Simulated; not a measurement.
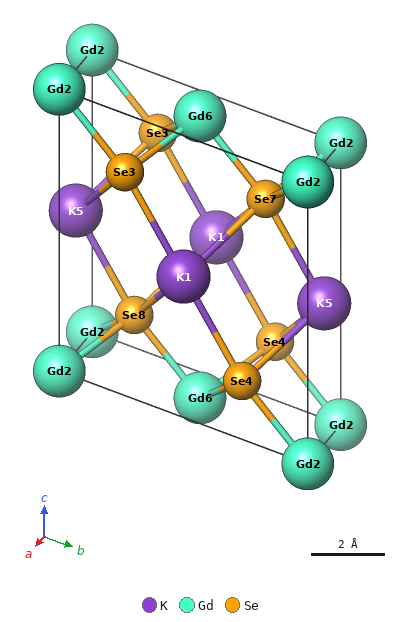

The structure (ball-and-stick view of the reduced cell, seen slightly off an axis; atoms are numbered from 1 in the order of the input).

# Run report: KGdSe2, single-point calculation (part 1 of 2)

The run: single-point calculation of KGdSe2 (8 atoms in the cell). Method and program: DFT PBE+U, scalar-relativistic, plane waves, PAW, Ueff = 6 eV on Gd f, spin-polarised.

The structure was built on a prototype by a generator; it need not be a known phase. It belongs to a series of runs on one base structure; here: coarse mesh, to find the state of the open shells. Figures and captions count atoms from 1; the log counts them from 0 in places.

Output
```
basis.fft_grid_basis auto: the FFT boxes are laid along the combinations [[1, 0, 0], [0, 1, -1], [-2, 1, 0]] of the cell's own vectors, 8.069, 4.263 and 7.383 Å long. The dense box has 54×30×50 points. Along the cell's own vectors, as sized, it would have 54×108×108, 7.78 times as many. basis.fft_grid_basis: typed keeps the cell's own vectors: state it where this run's energies or levels are differenced outside the engine with another run's, or held beside a run that keeps those vectors.
K: projections on atomic orbitals take those of the free atom [Ne] 3s2 3p6 4s1, of charge +0.00 (hamiltonian.pseudopotentials.projection_atoms); the dataset's partial waves leave at most 2.3e-7 of an orbital's norm unspanned inside its sphere
Gd: projections on atomic orbitals take those of the free atom [Kr 4d10] 4f7 5s2 5p6 5d1 6s2, of charge +0.00 (hamiltonian.pseudopotentials.projection_atoms); the dataset's partial waves leave at most 2.5e-4 of an orbital's norm unspanned inside its sphere
Se: projections on atomic orbitals take those of the free atom [Ar] 3d10 4s2 4p4, of charge +0.00 (hamiltonian.pseudopotentials.projection_atoms); the dataset's partial waves leave at most 2.3e-6 of an orbital's norm unspanned inside its sphere
Engine: dft, aarch64-unknown-linux-gnu
Pseudopotentials: kind: paw
Pseudopotential: K, paw, valence charge 9, recommended cutoff 420 eV (normal), K.paw
Pseudopotential: Gd, paw, valence charge 18, recommended cutoff 420 eV (normal), Gd.paw
Pseudopotential: Se, paw, valence charge 16, recommended cutoff 420 eV (normal), Se.paw
Functional definition: PBE
  parameter kappa = 0.804
  parameter beta = 0.06672455060314922
  exchange = pbe_x(kappa = kappa, mu = beta*pi^2/3)
  correlation = pbe_c(beta = beta)
Crystal: 8 atoms, lattice volume = 241.866 Å³
Basis set: ecut = 420 eV, 4715 PW (Γ), FFT grids on a1, a2−a3, −2a1+a2, exchange–correlation on 108×60×100 points (8 copies of the dense FFT grid, shifted against one another)
Bands: 80, of which v1, the nominal top of the filled ones, is band 59 counted from 1 (58 counted from 0)
Symmetry: 4 space group operations
Space group: P2/m (ITA 10), of the structure as read, at distance tolerance 6.2e-5 Å
Magnetic group: BNS 10.49 (UNI 56), of the structure as read, at distance tolerance 6.2e-5 Å
k-points: 30 of 64
Non-local potential: K, projectors of the file, l = 0: 3, l = 1: 2, l = 2: 2
Non-local potential: Gd, projectors of the file, l = 0: 3, l = 1: 2, l = 2: 2, l = 3: 3
Non-local potential: Se, projectors of the file, l = 0: 2, l = 1: 2, l = 2: 3, l = 3: 1
PAW form: soft (Blöchl's): semilocal exchange-correlation on the pseudo side does not see the compensation charge
PAW one-centre angular grid: K, 110 points (default); XC on 64 Gauss nodes
PAW one-centre angular grid: Gd, 590 points (default); XC on 64 Gauss nodes
PAW one-centre angular grid: Se, 590 points (default); XC on 64 Gauss nodes
Initial density: superposition of atomic densities (chi_scale 0.1, normalization cell, long waves kept (reshape's long-wave potential 0.05 eV rms))
Starting moments: Σ|m| = 14 μB on 2 of 8 sites
Starting magnetic order: antiferromagnet; a translation exchanges its spin sublattices: spin-degenerate at every k-point
Initial wavefunctions: pseudopotential atomic-orbital guess
Functional: x = pbe(κ = 0.804, μ = 0.2195149727645171), c = pbe(β = 0.06672455060314922)
SCF iter   1: F=—  HF=-43632.924096 eV  |F-HF|=—  |Δ(HF+E_count)|=         —  Δρ=3.09e-2 (↑3.09e-2 ↓3.09e-2)  dr2=1.36e1  dr2_m=3.81e-1  M=0.000 μB ∫|m|=14.027 μB  β_m=0.30  ethr=3.10e-3  ⟨swp⟩=6.3  Hψ=8631  notcnv=0  defer=50
Mixer restart at iter 1: flushing history
preconditioner: auto → Resta (q_TF=auto, 2.421 Å⁻¹)  ε∞=4.0  [insulator: Δε(μ)=0.507 eV  Ē_g=10.500 eV  σ=0.050 eV  W_gap=1.00  n_scr=58 (ndim 8)  ℏωp=18.2 eV  f_vac=0.026  D(μ)=0.00/eV (n_scr^D=0)  ε∞_Penn≈4.0]
spin=Collinear: Resta preconditioning applied to the charge; magnetization (m = ρ↑ − ρ↓) channel mixes plain (no charge-response kernel on spin).
SCF iter   2: F=—  HF=-43629.847134 eV  |F-HF|=—  |Δ(HF+E_count)|=    3.08e0  Δρ=1.94e-2 (↑1.94e-2 ↓1.94e-2)  dr2=2.96e0  dr2_m=3.23e-1  M=0.000 μB ∫|m|=14.103 μB  β_m=0.42  ethr=3.10e-3  ⟨swp⟩=3.3  Hψ=4330  notcnv=0  defer=421
SCF iter   3: F=—  HF=-43629.456832 eV  |F-HF|=—  |Δ(HF+E_count)|=   3.90e-1  Δρ=1.10e-2 (↑1.10e-2 ↓1.10e-2)  dr2=4.48e-1  dr2_m=1.56e-1  M=0.000 μB ∫|m|=14.219 μB  β_m=0.64  ethr=2.51e-3  ⟨swp⟩=3.1  Hψ=3653  notcnv=0  defer=421
SCF iter   4: F=—  HF=-43630.062999 eV  |F-HF|=—  |Δ(HF+E_count)|=   6.06e-1  Δρ=2.79e-3 (↑2.79e-3 ↓2.79e-3)  dr2=7.05e-2  dr2_m=1.92e-3  M=0.000 μB ∫|m|=14.327 μB  β_m=0.69  ethr=3.79e-4  ⟨swp⟩=3.8  Hψ=4207  notcnv=0  defer=497
SCF iter   5: F=—  HF=-43630.085608 eV  |F-HF|=—  |Δ(HF+E_count)|=   2.26e-2  Δρ=8.48e-4 (↑8.48e-4 ↓8.48e-4)  dr2=8.69e-3  dr2_m=2.30e-4  M=0.000 μB ∫|m|=14.347 μB  β_m=0.70  ethr=5.97e-5  ⟨swp⟩=3.3  Hψ=4038  notcnv=0  defer=497
SCF iter   6: F=—  HF=-43630.087003 eV  |F-HF|=—  |Δ(HF+E_count)|=   1.39e-3  Δρ=2.98e-4 (↑2.98e-4 ↓2.98e-4)  dr2=1.02e-3  dr2_m=1.01e-5  M=0.000 μB ∫|m|=14.355 μB  β_m=0.77  ethr=7.37e-6  ⟨swp⟩=2.3  Hψ=4688  notcnv=0  defer=467
SCF iter   7: F=—  HF=-43630.088060 eV  |F-HF|=—  |Δ(HF+E_count)|=   1.06e-3  Δρ=1.27e-4 (↑1.27e-4 ↓1.27e-4)  dr2=2.13e-4  dr2_m=2.10e-6  M=0.000 μB ∫|m|=14.358 μB  β_m=0.89  ethr=8.68e-7  ⟨swp⟩=2.0  Hψ=4255  notcnv=0  defer=467
SCF iter   8: F=—  HF=-43630.088307 eV  |F-HF|=—  |Δ(HF+E_count)|=   2.46e-4  Δρ=2.54e-5 (↑2.54e-5 ↓2.54e-5)  dr2=1.09e-5  dr2_m=3.15e-8  M=0.000 μB ∫|m|=14.357 μB  β_m=0.94  ethr=1.80e-7  ⟨swp⟩=2.0  Hψ=3570  notcnv=0  defer=467
SCF iter   9: F=—  HF=-43630.088328 eV  |F-HF|=—  |Δ(HF+E_count)|=   2.09e-5  Δρ=1.01e-5 (↑1.01e-5 ↓1.01e-5)  dr2=2.20e-6  dr2_m=2.93e-8  M=0.000 μB ∫|m|=14.357 μB  β_m=0.97  ethr=9.24e-9  ⟨swp⟩=2.0  Hψ=4087  notcnv=0  defer=467
SCF iter  10: F=—  HF=-43630.088331 eV  |F-HF|=—  |Δ(HF+E_count)|=   3.09e-6  Δρ=3.02e-6 (↑3.02e-6 ↓3.02e-6)  dr2=1.13e-7  dr2_m=2.42e-9  M=0.000 μB ∫|m|=14.357 μB  β_m=0.93  ethr=1.86e-9  ⟨swp⟩=2.0  Hψ=3570  notcnv=0  defer=467
SCF iter  11: F=-43630.088331 eV  HF=-43630.088331 eV  |F-HF|=3.08e-9  |Δ(HF+E_count)|=   8.17e-8  Δρ=1.42e-6 (↑1.42e-6 ↓1.42e-6)  dr2=2.37e-8  dr2_m=1.23e-9  M=0.000 μB ∫|m|=14.357 μB  ethr=8.47e-11  ⟨swp⟩=11.9  Hψ=14409  notcnv=0
SCF 1 converged in 11 iterations: F = -43630.088331 eV  dr2 = 2.37e-8
  greatest PAW one-centre occupation: 1.000 electrons in one spin orbital (limit 2), on the Se atom at site 7 (counted from 0), in its partial waves of l = 2
```

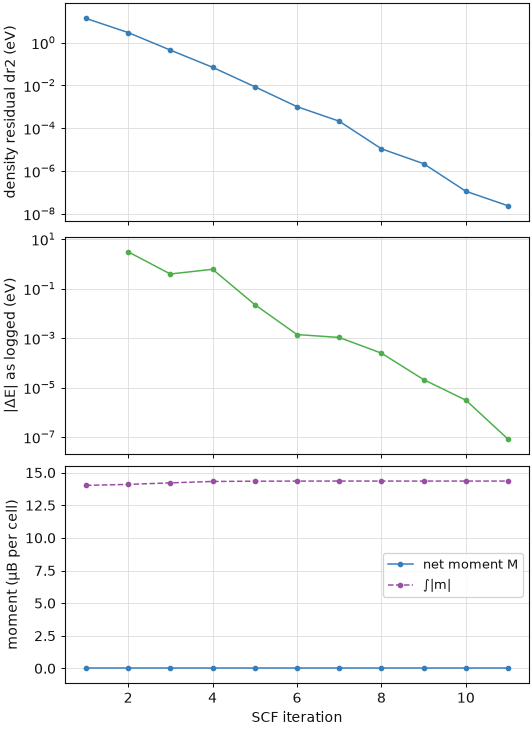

Convergence of the self-consistent field: density residual dr2, size of the energy change and magnetic moment against the SCF iteration. The residual falls at every step. The net moment stays at 0.0 μB per cell.

```
SCF converged after 11 iterations
Magnetization: 0.0000 μB (59.0000 up, 59.0000 down)
Absolute magnetization: 14.3561 μB (∫|ρ↑−ρ↓|, with the PAW one-centre terms)
Spin contamination: 7.0251 ħ² per cell (⟨S²⟩ above its minimum at these occupations)
Per-site moments (μB) at R_I (Å): [(-0.0022284177123996006, 1.375791582250212), (7.01484767977755, 1.2089620483835881), (0.01267111962650397, 1.2089620483835886), (0.012671119626503344, 1.2089620483835886), (0.0022284177123998716, 1.3757915822502118), (-7.014847679777552, 1.2089620483835886), (-0.012671119626504595, 1.2089620483835883), (-0.012671119626503866, 1.2089620483835881)]
Free energy (F): -43630.088331 eV
Harris-Foulkes:  -43630.088331 eV  (|F-HF|=3.08e-9)
Internal energy: -43630.088331 eV  (E = F + TS)
E sigma→0 (E₀):  -43630.088331 eV
Fermi energy:    7.791287 eV
--- Per-component energies (eV) ---
  E_band       = -1953.418006
  E_kinetic    = 1792.619905
  E_local      = -17544.137270  (includes V_loc(G=0)·N_el)
  E_nonlocal   = -1789.195009
  E_hartree    = 8122.914747
  E_xc         = -1159.270944
  E_vxc        = -1235.430161  (∫ρ·V_xc dr)
  E_hubbard    = 0.206722  (on-site DFT+U / exact-exchange correction)
  E_vhub       = -41.769903  (the Hubbard potential's part of the band-sum identity)
  E_paw        = -22102.452971  (= ΣΔE_a)
  E_vpaw       = 618.668124  (= ΣTr[D̂ρ^β])
  E_aug_tail   = -0.002345  (compensation charges beyond the density's cutoff)
  E_ewald      = -10950.771166
  E_smearing   = -0.000000  (= −TS)
  E_closure    = 0.000000  (closes the sum)
  Σ components = -43630.088331   (vs F -43630.088331, Δ=0.00e0)
--- Forces (eV/Å), atoms counted from 1 ---
  atom   1  K      0.00000000     0.00000000     0.00000000
  atom   2  Gd     0.00000000     0.00000000     0.00000000
  atom   3  Se     0.00405020     0.00233839     0.00085598
  atom   4  Se    -0.00405020    -0.00233839    -0.00085598
  atom   5  K     -0.00000000     0.00000000     0.00000000
  atom   6  Gd     0.00000000     0.00000000     0.00000000
  atom   7  Se     0.00405020     0.00233839     0.00085598
  atom   8  Se    -0.00405020    -0.00233839    -0.00085598
  max |Σ_I F_I| component: 8.67e-19 eV/Å
--- Stress (GPa, compression-positive) ---
        0.017020      -0.046319      -0.013511
       -0.046319       0.070505      -0.007801
       -0.013511      -0.007801      -0.007781
  P = ⅓ Tr σ = 0.0266 GPa (0.266 kbar)
--- Band table (eV; the first three rows and the last of 60) ---
  k-point 0 ↑: bands = ["-39.0296", "-39.0295", "-39.0295", "-39.0287", "-39.0286", "-39.0285", "-39.0257", "-39.0257", "-39.0251", "-39.0251", "-39.0246", "-39.0246", "-39.0240", "-39.0240", "-39.0234", "-39.0234", "-39.0221", "-39.0221", "-39.0209", "-39.0208", "-37.9145", "-34.8163", "-22.5069", "-22.4961", "-15.2817", "-15.2569", "-15.1995", "-13.0543", "-13.0185", "-12.9420", "-6.1857", "-6.1104", "-6.0131", "-5.9868", "-5.9777", "-5.9775", "-4.8225", "-4.3914", "-4.0546", "-4.0343", "-0.6110", "-0.6086", "-0.6069", "-0.6003", "-0.5930", "-0.5851", "-0.5779", "3.7506", "3.8953", "4.9094", "5.2373", "5.2423", "5.4041", "5.4109", "6.0543", "6.1556", "6.5215", "6.8328", "6.8343", "8.7479", "9.8117", "9.8693", "9.8825", "10.0565", "10.6191", "10.6624", "10.6643", "10.7013", "10.7040", "10.7146", "10.7728", "11.3302", "11.4223", "11.7577", "11.8219", "11.9296", "11.9345", "12.1685", "12.6703", "13.1266"]
```

Timing: the PBE+U single point behind this (8 atoms in its input) took 47 s on 2 threads of Arm Neoverse V2, with a peak memory of 1.4 GiB. The command was `dft run input.yaml --threads 2 --pin off --max-ram 2662MiB --backend cpu --events-out ev --progress --plain --runs-dir out`. The host was shared, so the time is rough. The program was a development build.
